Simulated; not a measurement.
BeFNS (SMILES [F][Be][N]=S) (triplet)

The calculation's input:

```
crystal:
  periodic: [false, false, false]
  atoms:
    - symbol: Be
      position_ang: [0.000000, 0.000000, -0.785297]
    - symbol: F
      position_ang: [0.000000, 0.000000, -2.179994]
    - symbol: N
      position_ang: [0.000000, 0.000000, 0.712809]
    - symbol: S
      position_ang: [0.000000, 0.000000, 2.252482]
basis:
  gaussian: {orbitals: def2-TZVPD}
magnetization: {spin_polarized: true, initial_magnetization: 2}
hamiltonian: {xc: {name: PBE0}}
output: {forces: true, orbitals: {seedname: orbitals}}
```

Launched as:

```sh
dft run input.yaml --threads 1 --pin off --max-ram 2610MiB --events-out events.jsonl --progress --plain --runs-dir runs
```

Geometry: PBE0-D3(BJ)/pcseg-1.

Theory: isolated molecule in a Gaussian basis; Kohn-Sham density functional theory, functional PBE0.

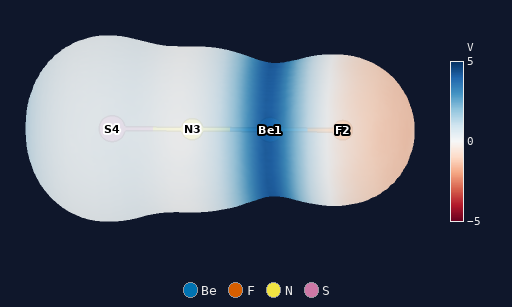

Figure 1. The molecular electrostatic potential painted on the density surface at 0.004 e/bohr³, seen across its widest extent; red is negative and blue positive.

Which sites attract a positive test charge, and which a negative one?

A positive charge is drawn to the negative regions and a negative charge to the positive ones. The most negative region (about −1.3 V) lies over F2, the most positive (about +4.1 V) over Be1.

How polar is the molecule by this calculation?

Its dipole moment is 1.13 D.

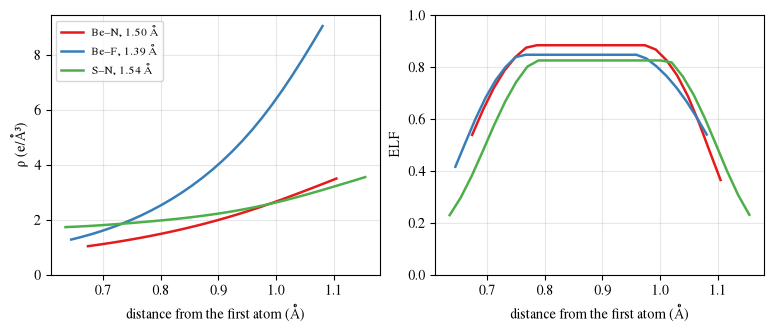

Figure 2. Electron density and ELF along straight lines between neighbouring atoms. The curves leave out the atomic cores.

What can be read from the curves?

Be–N (1.50 Å): ρ at the midpoint is about 1.3 e/Å³; the ELF peaks at about 0.90 in the valence shell of N, 0.7 Å from its nucleus, and is about 0.85 at the midpoint.
Be–F (1.39 Å): ρ at the midpoint is about 1.6 e/Å³; the ELF peaks at about 0.85 in the valence shell of F, 0.6 Å from its nucleus, and is about 0.70 at the midpoint.
S–N (1.54 Å): the density is about 1.9 e/Å³ at the midpoint; the ELF peaks at about 0.85 between the atoms: localised, covalent bonding.

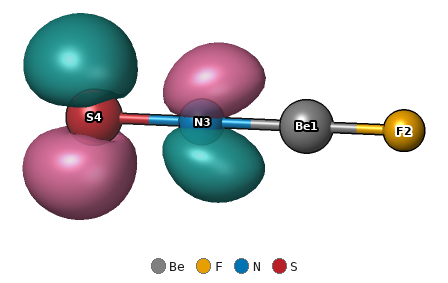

Figure 3. The HOMO (α) at ±0.2 Å⁻³ᐟ² (teal and pink are the two phases), seen from one side.

What is the character of this orbital?

It lies mainly on S4 (about 60 %) and N3 (about 30 %); π-antibonding (π*) across S4–N3. It is one of a degenerate set, so its orientation is arbitrary. Its energy is −6.78 eV.

Run time: the run behind this (4 atoms in its input) took 17 s on one thread of Intel Xeon at 2.5 GHz (Skylake/Cascade Lake). The host was shared, so the time is rough. The program was a development build.
